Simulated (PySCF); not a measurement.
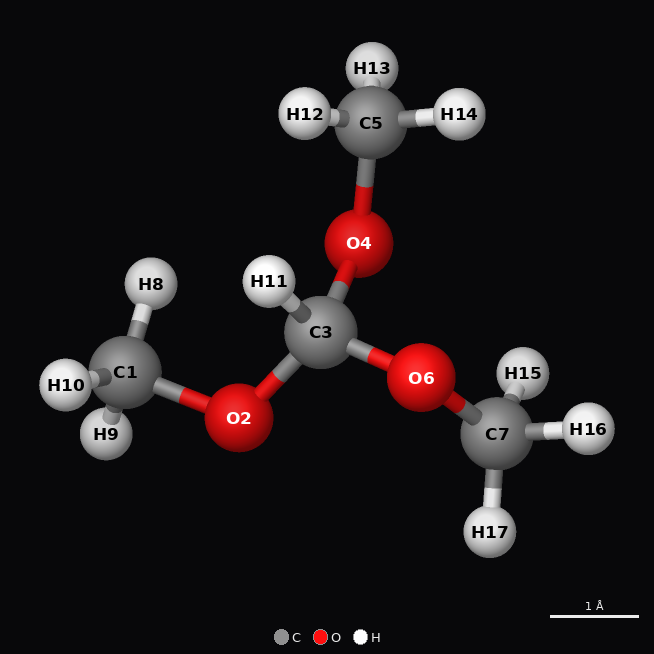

Geometry: a frame of a GFN2-xTB molecular-dynamics simulation, not a minimum.

Give these bond angles: C1–O2–C3, O2–C1–H8, O2–C1–H9, O2–C3–O4, O2–C3–O6, O2–C3–H11, O4–C3–H11, O4–C5–H13, O4–C5–H14, O6–C7–H15, O6–C7–H16, O6–C7–H17.

| angle | degrees |
| --- | --- |
| C1–O2–C3 | 115.9 |
| O2–C1–H8 | 99.7 |
| O2–C1–H9 | 99.8 |
| O2–C3–O4 | 115.9 |
| O2–C3–O6 | 114.9 |
| O2–C3–H11 | 104.9 |
| O4–C3–H11 | 107.7 |
| O4–C5–H13 | 107.2 |
| O4–C5–H14 | 108.9 |
| O6–C7–H15 | 111.4 |
| O6–C7–H16 | 103.6 |
| O6–C7–H17 | 116.3 |

Timing: the PBE0/pcSseg-1 NMR shielding run behind this (17 atoms in its input) needed 57 s on one thread (processor not recorded).
